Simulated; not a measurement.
# A frame of liquid Li2CO3 from 1100 K (120 atoms): geometry optimisation, part 3 of 3

Wanted: the relaxed structure of a frame of liquid Li2CO3 from 1100 K (120 atoms) and its electronic structure.

Kohn-Sham DFT, r2SCAN, PAW (set soft_2), plane waves.

The cell: 20 C, 60 O and 40 Li. The network of bonds at the start is that of the classical potential that made the cell. Only the Γ point is sampled, in a cell whose shortest periodic width is 11 Å.

So far, density (g/cm³): step 4 (local order after relaxation) 1.79.

## Step 5: Single point at the relaxed geometry

One more single point at the end of the walk gives the fuller output and checks the residual forces.

The input, input.yaml:

```yaml
crystal:
  lattice:
    - [11.10465, 0.0, 0.0]
    - [0.0, 11.10465, 0.0]
    - [0.0, 0.0, 11.10465]
  atoms:
    - { symbol: C, position: [0.48839, 0.81851, 0.39133] }
    - { symbol: O, position: [0.56163, 0.87286, 0.31757] }
    - { symbol: O, position: [0.3777, 0.85293, 0.39242] }
    - { symbol: O, position: [0.52689, 0.73217, 0.45656] }
    - { symbol: C, position: [0.98055, 0.00219, 0.93675] }
    - { symbol: O, position: [0.9035, 0.05927, 0.87201] }
    - { symbol: O, position: [0.96808, 0.88787, 0.95898] }
    - { symbol: O, position: [0.07263, 0.05713, 0.97984] }
    - { symbol: C, position: [0.66232, 0.47272, 0.54084] }
    - { symbol: O, position: [0.7394, 0.55825, 0.54455] }
    - { symbol: O, position: [0.69525, 0.36704, 0.50091] }
    - { symbol: O, position: [0.55302, 0.48915, 0.57489] }
    - { symbol: C, position: [0.24522, 0.57927, 0.31934] }
    - { symbol: O, position: [0.17556, 0.66735, 0.34723] }
    - { symbol: O, position: [0.3248, 0.53736, 0.39275] }
    - { symbol: O, position: [0.23919, 0.53251, 0.21365] }
    - { symbol: C, position: [0.63733, 0.11375, 0.12207] }
    - { symbol: O, position: [0.54316, 0.09336, 0.18805] }
    - { symbol: O, position: [0.62942, 0.12466, 0.00827] }
    - { symbol: O, position: [0.74081, 0.1218, 0.17712] }
    - { symbol: C, position: [0.34006, 0.70721, 0.05791] }
    - { symbol: O, position: [0.22552, 0.73762, 0.04615] }
    - { symbol: O, position: [0.39776, 0.74212, 0.15172] }
    - { symbol: O, position: [0.38864, 0.64589, 0.97408] }
    - { symbol: C, position: [0.00155, 0.36303, 0.35298] }
    - { symbol: O, position: [0.11482, 0.34832, 0.35525] }
    - { symbol: O, position: [0.95207, 0.46047, 0.39677] }
    - { symbol: O, position: [0.92881, 0.28437, 0.30464] }
    - { symbol: C, position: [0.00735, 0.319, 0.70547] }
    - { symbol: O, position: [0.95592, 0.4238, 0.71611] }
    - { symbol: O, position: [0.97416, 0.24621, 0.62369] }
    - { symbol: O, position: [0.09032, 0.28584, 0.78084] }
    - { symbol: C, position: [0.59761, 0.34754, 0.78519] }
    - { symbol: O, position: [0.55622, 0.44656, 0.82926] }
    - { symbol: O, position: [0.71127, 0.33175, 0.77168] }
    - { symbol: O, position: [0.52486, 0.26251, 0.74989] }
    - { symbol: C, position: [0.09165, 0.94974, 0.28506] }
    - { symbol: O, position: [0.10457, 0.91363, 0.3943] }
    - { symbol: O, position: [0.18245, 0.9543, 0.21295] }
    - { symbol: O, position: [0.98465, 0.977, 0.24773] }
    - { symbol: C, position: [0.83606, 0.71254, 0.24381] }
    - { symbol: O, position: [0.74026, 0.6949, 0.18152] }
    - { symbol: O, position: [0.94201, 0.704, 0.19473] }
    - { symbol: O, position: [0.83154, 0.73865, 0.3568] }
    - { symbol: C, position: [0.59872, 0.88142, 0.79534] }
    - { symbol: O, position: [0.69863, 0.8666, 0.85201] }
    - { symbol: O, position: [0.53968, 0.79294, 0.75128] }
    - { symbol: O, position: [0.5588, 0.99193, 0.7847] }
    - { symbol: C, position: [0.94887, 0.74409, 0.63156] }
    - { symbol: O, position: [0.93712, 0.70438, 0.7396] }
    - { symbol: O, position: [0.00573, 0.67704, 0.5531] }
    - { symbol: O, position: [0.90584, 0.84609, 0.60065] }
    - { symbol: C, position: [0.33839, 0.17719, 0.4633] }
    - { symbol: O, position: [0.36211, 0.11755, 0.36708] }
    - { symbol: O, position: [0.39192, 0.27992, 0.48002] }
    - { symbol: O, position: [0.26333, 0.13635, 0.53977] }
    - { symbol: C, position: [0.18397, 0.90564, 0.71143] }
    - { symbol: O, position: [0.10376, 0.98733, 0.71193] }
    - { symbol: O, position: [0.2347, 0.87, 0.61224] }
    - { symbol: O, position: [0.22169, 0.85524, 0.80987] }
    - { symbol: C, position: [0.31472, 0.25442, 0.01875] }
    - { symbol: O, position: [0.27887, 0.25381, 0.13201] }
    - { symbol: O, position: [0.32614, 0.35474, 0.96319] }
    - { symbol: O, position: [0.33359, 0.15222, 0.9698] }
    - { symbol: C, position: [0.27937, 0.5439, 0.70337] }
    - { symbol: O, position: [0.28577, 0.4411, 0.65048] }
    - { symbol: O, position: [0.1985, 0.55874, 0.78563] }
    - { symbol: O, position: [0.35568, 0.62793, 0.68032] }
    - { symbol: C, position: [0.73265, 0.07653, 0.51024] }
    - { symbol: O, position: [0.62462, 0.10945, 0.48068] }
    - { symbol: O, position: [0.76769, 0.09149, 0.6194] }
    - { symbol: O, position: [0.80095, 0.02964, 0.42917] }
    - { symbol: C, position: [0.60229, 0.41432, 0.19456] }
    - { symbol: O, position: [0.53419, 0.35172, 0.26493] }
    - { symbol: O, position: [0.55314, 0.48965, 0.12166] }
    - { symbol: O, position: [0.7182, 0.40731, 0.19947] }
    - { symbol: C, position: [0.95145, 0.43742, 0.02008] }
    - { symbol: O, position: [0.04615, 0.45944, 0.07961] }
    [... 36 atom lines left out ...]
    - { symbol: Li, position: [0.43712, 0.35826, 0.62864] }
    - { symbol: Li, position: [0.48842, 0.12229, 0.89337] }
    - { symbol: Li, position: [0.15217, 0.76965, 0.49268] }
    - { symbol: Li, position: [0.92051, 0.00492, 0.68259] }
    - { symbol: Li, position: [0.26976, 0.80478, 0.25705] }
    - { symbol: Li, position: [0.85224, 0.80013, 0.85282] }
kpoints:
  mp_grid: { grid: [1, 1, 1] }
hamiltonian:
  xc: r2scan
scf:
  occupations: { method: fermi_dirac, width: 0.025 }
output:
  forces: true
  stress: true
  populations: intrinsic
  dos:
    method: { smearing: { sigma: 0.08 } }
    de: 0.1
    projected: { site_lists: { C: [C], Li: [Li], O: [O] } }
  eigenvalues: true
  write_density: true
  write_potential: true
  volumetric_format: npy
  elf: true
```

Started as:

```
dft run input.yaml --threads 4 --pin off --max-ram 8192MiB --backend cpu --events-out ev --progress --plain --runs-dir out
```

The program printed:

```text
[...]
Crystal: 120 atoms, lattice volume = 1369.350 Å³
Basis set: ecut = 500 eV, 34697 PW (Γ), exchange–correlation on 324×324×324 points (64 copies of the dense FFT grid, shifted against one another)
Bands: 400, of which v1, the nominal top of the filled ones, is band 280 counted from 1 (279 counted from 0)
Symmetry: 1 space group operations
[...]
k-points: 1
[...]
SCF iter   1: F=—  HF=-47427.979481 eV  |F-HF|=—  |Δ(HF+E_count)|=         —  Δρ=8.79e-3  dr2=9.33e-1  dr2_τ=1.00e1  ethr=1.77e-3  ⟨swp⟩=6.0  Hψ=1706  notcnv=0  defer=48
[...]
SCF iter   9: F=-47430.064879 eV  HF=-47430.064879 eV  |F-HF|=2.81e-8  |Δ(HF+E_count)|=   2.07e-7  Δρ=2.12e-6  dr2=5.98e-8  dr2_τ=7.26e-9  ethr=1.79e-11  ⟨swp⟩=20.0  Hψ=3415  notcnv=0
SCF 1 converged in 9 iterations: F = -47430.064879 eV  dr2 = 5.98e-8
[...]
SCF converged after 9 iterations
Free energy (F): -47430.064879 eV
[...]
Internal energy: -47430.064879 eV  (E = F + TS)
E sigma→0 (E₀):  -47430.064879 eV
Fermi energy:    3.701463 eV
[...]
--- Forces (eV/Å), atoms counted from 1 ---
  atom   1  C      0.00074535     0.00411158    -0.00128928
  atom   2  O     -0.00122302    -0.00392677     0.00147240
  atom   3  O     -0.00132081    -0.00151565     0.00122840
  atom   4  O     -0.00081683    -0.00092743     0.00116632
  atom   5  C     -0.00236282     0.00215120    -0.00286773
  atom   6  O     -0.00110047    -0.00099134     0.00116761
  atom   7  O     -0.00131986     0.00164543     0.00162913
  atom   8  O     -0.00052773     0.00037857     0.00062455
  atom   9  C     -0.00176419    -0.00312203    -0.00157091
  atom  10  O      0.00276523     0.00185724    -0.00295913
  atom  11  O     -0.00079637     0.00235983     0.00361754
  atom  12  O     -0.00467522     0.00144999     0.00900795
  atom  13  C     -0.00847138    -0.00207841    -0.01055335
  atom  14  O      0.00070474     0.00006215     0.00243934
[...]
atom 119  Li    -0.00040127    -0.00037115     0.00144488
  atom 120  Li     0.00155554    -0.00319027     0.00082430
  max |Σ_I F_I| component: 3.46e-4 eV/Å
--- Stress (GPa, compression-positive) ---
       -2.923404       0.198657      -0.036124
        0.198658      -2.007921      -0.017723
       -0.036132      -0.017723      -1.692370
  P = ⅓ Tr σ = -2.2079 GPa (-22.079 kbar)
--- Band table (eV) ---
[...]
--- intrinsic populations: 120 sites ---
  site symbol       q [e]
     0      C      3.3149
     1      O      6.7894
     2      O      6.7482
[...]
119     Li      2.2096
  spilling = -0.000000 (of n_electrons = 560.000000)
```

Run time: 27 s. Hardware: 4 threads of Intel Xeon Platinum 8488C (Sapphire Rapids), shared host; peak memory 3.7 GiB; 1.7 min of CPU time.

Read from the output:

* free energy: -47430.0649 eV
* free energy per atom: -395.2505 eV/atom
* SCF cycles: 9
* pressure: -2.208 GPa
* r.m.s. force component: 0.00328 eV/Å
* longest force: 0.01904 eV/Å
* Fermi energy: 3.701 eV
* gap (highest filled to lowest empty level): 5.093 eV

Intrinsic-atomic-orbital charges by element and coordination:

```csv
element,coordination,atoms,mean charge (e),spread,least,most
C,all,20,0.683,0.0118,0.663,0.707
Li,all,40,0.784,0.0105,0.764,0.811
Li,3,5,0.799,0.01,0.787,0.811
Li,4,30,0.783,0.0081,0.765,0.795
Li,5,5,0.773,0.0051,0.764,0.780
O,all,60,-0.750,0.0286,-0.808,-0.683
O,3,21,-0.724,0.0202,-0.762,-0.683
O,4,38,-0.765,0.0219,-0.808,-0.728
O,5,1,-0.75,0,-0.75,-0.75
```

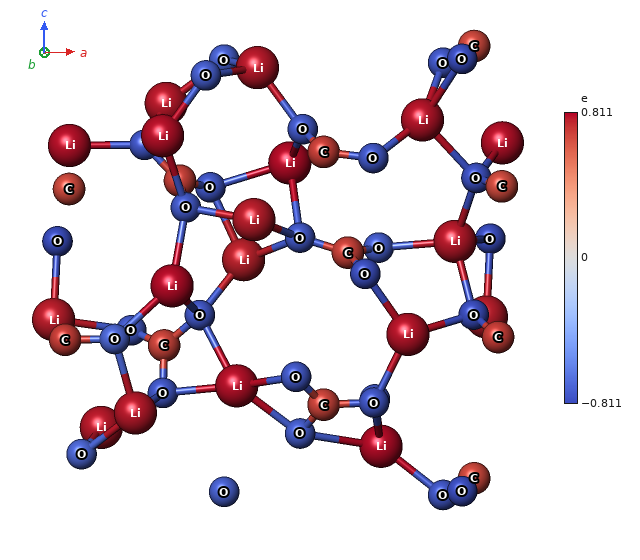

Atoms coloured by intrinsic-atomic-orbital charge. Drawn is a slice 4 Å thick, seen along the normal of the ac plane. Bonds to atoms that aren't drawn are left out.

Density of states as counts of states in windows of 1 eV (from the Fermi level), total and the larger projections:

```csv
from (eV),to (eV),total,O p,C p,Li s,O s
-14,-12,0.0,0.0,0.0,0.0,0.0
-12,-11,3.7,2.1,0.0,0.2,0.9
-11,-10,36.3,20.5,0.2,1.5,9.7
-10,-9,25.9,17.3,4.6,0.7,2.9
-9,-8,85.5,55.6,19.2,1.3,8.2
-8,-7,8.7,5.1,3.3,0.0,0.1
-7,-6,0.0,0.0,0.0,0.0,0.0
-6,-5,28.4,26.4,0.1,1.3,0.1
-5,-4,111.2,107.5,0.2,1.6,0.3
-4,-3,36.9,36.3,0.0,0.1,0.0
-3,-2,23.5,23.2,0.0,0.1,0.0
-2,2,0.0,0.0,0.0,0.0,0.0
2,3,2.0,0.0,0.0,1.3,0.4
3,4,39.8,11.8,16.6,6.2,1.0
4,5,22.9,4.0,4.6,8.1,1.4
```

The curve was stored every 0.10 eV, coarse against its broadening of 0.08 eV, so these counts are rough.

Between -26 and -14 eV lie 120 more states.

The stored curve holds about 480 of the 560 electrons; the rest, give or take the few that broadening carries across the Fermi level, lie in deeper levels below its range.

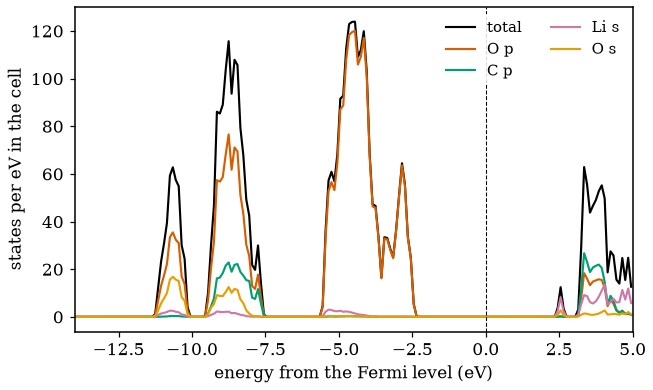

Total and projected density of states, with the broadening of the input.

The levels nearest the highest filled one (over half full), pooled over k-points and spins:

```csv
level less the highest filled one (eV),occupation
-0.253,2
-0.196,2
-0.194,2
-0.130,2
-0.0454,2
0,2
5.09,0
5.81,0
5.85,0
5.89,0
5.91,0
5.92,0
```

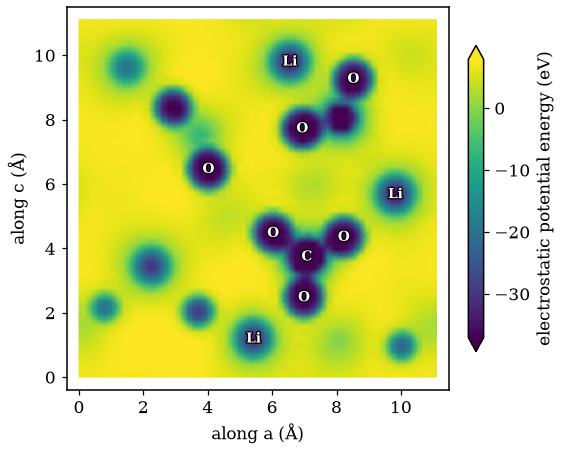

Electrostatic potential energy in the ac plane at fractional y = 0.109, with atoms of C and O and Li within 0.2 Å of it. With pseudopotentials it is smooth inside the atoms' cores, unlike the true potential. The map starts off the cell's origin, so that atoms lie inside it.

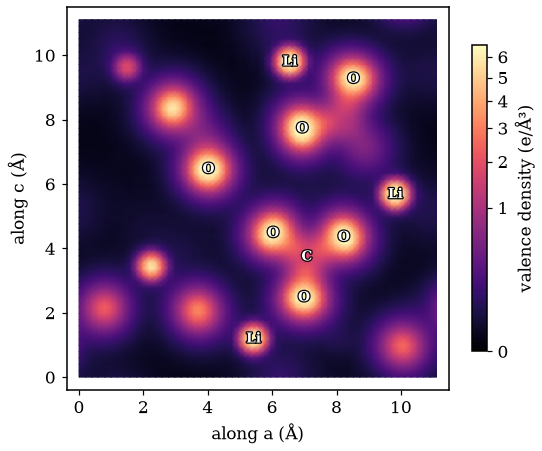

Valence density in the ac plane at fractional y = 0.109, with atoms of C and O and Li within 0.2 Å of it. It is the smooth field of the valence electrons, not physical close to the nuclei. The map starts off the cell's origin, so that atoms lie inside it. The colour scale is stretched toward low values.

Mean intrinsic-atomic-orbital charges: C +0.68, Li +0.78, O -0.75 e. The largest share in the top eV of filled states is O p (100 % of the projected weight), and in the lowest eV of empty states C p (41 % of the projected weight).

A closer look about Li104, which has 5 bonded neighbours where the commonest count for Li is 4: 9 atoms, nearest first, numbered in the order of the input, with positions taken from that point.

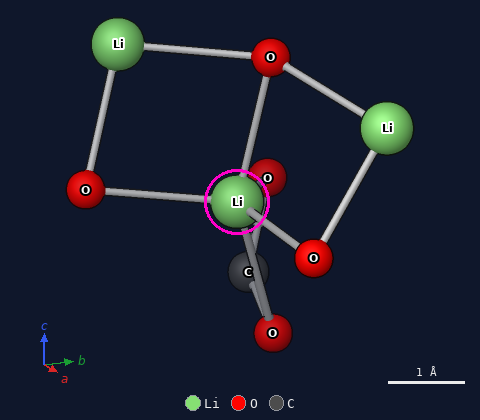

The atoms of the table, within 2.6 Å (arrows a, b, c point along x, y, z); some may hide others; the central atom is ringed.

```csv
atom,x,y,z,distance (Å),bonds,intrinsic-atomic-orbital charge (e)
Li104,0.00,0.00,0.00,0.00,5,0.77
O51,0.13,0.43,1.97,2.02,4,-0.79
O27,-0.47,-1.97,0.23,2.04,4,-0.79
O14,2.02,0.32,-0.32,2.07,4,-0.74
O44,-1.80,1.12,-0.21,2.13,4,-0.74
O43,-0.58,0.73,-2.01,2.22,4,-0.76
C41,-1.75,0.83,-1.47,2.43,3,0.67
Li98,-0.90,-1.35,2.06,2.63,4,0.78
Li117,1.76,1.46,1.30,2.63,4,0.78
```

The column of bonds counts only the pairs O-Li within 2.48 Å, O-C within 1.73 Å; other neighbours, such as metal atoms beside each other in a compound, aren't counted, and periodic images can show an atom twice.

## Step 6: Changed: total_charge = 1

Changed here: total_charge = 1.

input.yaml, the sections that differ from step 5:

```yaml
crystal:
  lattice:
    - [11.10465, 0.0, 0.0]
    - [0.0, 11.10465, 0.0]
    - [0.0, 0.0, 11.10465]
  atoms:
    [... the 120 atom lines of step 2 ...]
output:
  forces: true
  stress: true
  populations: true
  dos:
    method: { smearing: { sigma: 0.15 } }
    de: 0.1
    projected: { site_lists: { C: [C], Li: [Li], O: [O] } }
  eigenvalues: true
total_charge: 1
# kpoints, hamiltonian, scf: as in step 5
```

The program printed:

```text
[...]
Crystal: 120 atoms, lattice volume = 1369.350 Å³
Basis set: ecut = 500 eV, 34697 PW (Γ), exchange–correlation on 324×324×324 points (64 copies of the dense FFT grid, shifted against one another)
Bands: 400, of which v1, the nominal top of the filled ones, is band 280 counted from 1 (279 counted from 0)
Symmetry: 1 space group operations
[...]
k-points: 1
[...]
SCF iter   1: F=—  HF=-47402.222178 eV  |F-HF|=—  |Δ(HF+E_count)|=         —  Δρ=1.39e-2  dr2=3.18e0  dr2_τ=1.24e1  ethr=1.77e-3  ⟨swp⟩=6.0  Hψ=1713  notcnv=0  defer=50
[...]
SCF iter  22: F=—  HF=-47404.026750 eV  |F-HF|=—  |Δ(HF+E_count)|=   2.31e-8  Δρ=2.84e-6  dr2=1.18e-7  dr2_τ=4.77e-9  ethr=3.79e-11  ⟨swp⟩=2.0  Hψ=515  notcnv=0  defer=115
SCF iter  23: F=-47404.026750 eV  HF=-47404.026750 eV  |F-HF|=4.75e-8  |Δ(HF+E_count)|=   1.22e-8  Δρ=1.90e-6  dr2=5.57e-8  dr2_τ=2.43e-9  ethr=1.79e-11  ⟨swp⟩=16.0  Hψ=2180  notcnv=0
SCF 1 converged in 23 iterations: F = -47404.026750 eV  dr2 = 5.57e-8
[...]
SCF converged after 23 iterations
Free energy (F): -47404.026750 eV
[...]
Internal energy: -47403.954325 eV  (E = F + TS)
E sigma→0 (E₀):  -47403.990537 eV
Entropy (-TS):   -0.072425 eV (-0.604 meV/atom)
Fermi energy:    1.638589 eV
[...]
Σ components = -47404.026750   (vs F -47404.026750, Δ=0.00e0)
--- Forces (eV/Å), atoms counted from 1 ---
  atom   1  C      0.08053256     0.50631714    -1.34976728
  atom   2  O      4.57371570     0.33762390    -3.10026971
  atom   3  O     -4.53648043     1.81117874     2.81224804
  atom   4  O      0.10357687    -1.77112959     0.94388097
[...]
atom 120  Li    -0.31099070    -0.71614834    -0.62943572
  max |Σ_I F_I| component: 1.79e-4 eV/Å
--- Stress (GPa, compression-positive) ---
        3.014034      -1.257971      -0.858347
       -1.257964       6.395410      -0.677666
       -0.858356      -0.677674       4.667830
  P = ⅓ Tr σ = 4.6924 GPa (46.924 kbar)
--- Band table (eV) ---
[...]
--- Löwdin populations: 120 sites ---
  site symbol       q [e]
     0      C      3.3323
     1      O      6.6989
     2      O      6.6623
[...]
119     Li      2.2108
  spilling = 0.009862 (of n_electrons = 559.000000)
```

The job ended after 47 s (4 threads; peak memory 3.7 GiB; 3 min of CPU time).

Geometry and reference: those of the single point at the start.

Forces differ from those of the single point at the start by 114 meV/Å r.m.s., 5.2 % of their size. It took 1.7 times the reference's time (shared host, so rough).

## Step 7: Summary of results

```json
{"energy change in the relaxation": "-232 meV/atom", "r.m.s. displacement": "0.802 Å", "largest displacement": "1.848 Å", "free energy per atom": "-395.2505 eV/atom", "pressure": "-2.208 GPa", "r.m.s. force component": "0.00328 eV/Å", "gap (highest filled to lowest empty level)": "5.093 eV", "wall time of the 4 DFT runs": "19 min"}
```

**Reading.** Relaxation lowers the energy by 232 meV/atom and moves atoms by 0.80 Å r.m.s.; the r.m.s. force component goes from 2.2 to 0.0033 eV/Å, the pressure goes from 4.3 to -2.2 GPa, and the gap from 3.43 to 5.09 eV. By the final cutoffs 37 of 224 bonded pairs parted and 33 joined. First to last step the energy falls by 27.845 eV; the largest move, 1.85 Å, is that of Li107. The O-Li bonds change most in mean length: from 2.145 Å (spread 0.181) to 2.018 Å (spread 0.097), and their number from 164 to 160. Counting bonds as in the table, all C atoms have 3, 75 % of Li atoms have 4 and 63 % of O atoms have 4 bonded neighbours. Between filled and empty levels lie 5.09 eV (at Γ alone); a semilocal functional tends to put such gaps too low. In a disordered cell it changes from sample to sample and from frame to frame.

Caveats: The starting topology of bonds comes from the classical model; in DFT 37 of its 224 bonded pairs passed out of the cutoffs and 33 came within them. The pressure of -2.2 GPa shows the cell to be stretched for this functional. Charged cells carry a uniform neutralising background, with no correction for images.

[Logs are printed without paths, hosts, clocks, repeated set-up lines and the standing remarks that a program may print on its own settings, such as how far it seeks lower states.]

[Hosts, paths, dates, database ids (printed as entryN), source tags and the programs' standing remarks are cut or masked in the printed files.]
